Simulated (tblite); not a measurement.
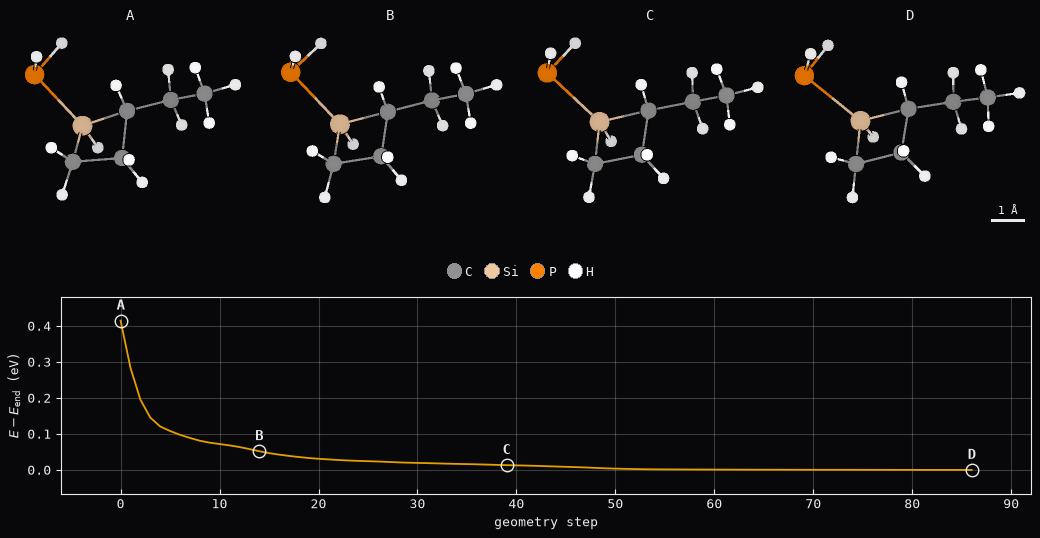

Frames of a relaxation of C5H13PSi, marked on the history of the run. The picture is a ball-and-stick view, seen at a tilt.

Method: GFN2-xTB geometry optimisation, gas phase in tblite. 

**What happens along the run?**

Over 86 geometry steps the energy falls by 0.415 eV. An H atom moves most after the best rigid fit: 0.45 Å. Largest moves by element: H 0.45 Å, P 0.32 Å, C 0.19 Å, Si 0.16 Å. Among the contacts that change: P–Si 2.182 → 2.246 Å, C–C 1.588 → 1.542 Å, C–Si 1.877 → 1.914 Å, C–Si 1.896 → 1.932 Å. Among the angles between lasting bonds that change: C–Si–P 113.3° → 123.1°, P–Si–H 116.8° → 108.3°, C–C–C 94.6° → 100.4°. The run took 2.2 s on 1 thread of Intel(R) Xeon(R) Processor @ 2.50GHz (shared host). From step 0 to 14: an H atom moves most (0.18 Å), energy −0.363 eV. From step 14 to 39: an H atom moves most (0.19 Å), energy −0.039 eV. From step 39 to 86: an H atom moves most (0.24 Å), energy −0.013 eV.

```csv
step,"E − E(0), eV"
0,0.0000
1,-0.1314
2,-0.2194
3,-0.2694
4,-0.2940
5,-0.3066
6,-0.3172
7,-0.3259
8,-0.3336
9,-0.3390
10,-0.3428
14,-0.3628
18,-0.3789
22,-0.3871
26,-0.3913
30,-0.3952
34,-0.3980
38,-0.4007
42,-0.4034
46,-0.4069
50,-0.4111
54,-0.4131
58,-0.4135
62,-0.4139
66,-0.4141
70,-0.4143
74,-0.4144
78,-0.4145
82,-0.4147
86,-0.4148
```
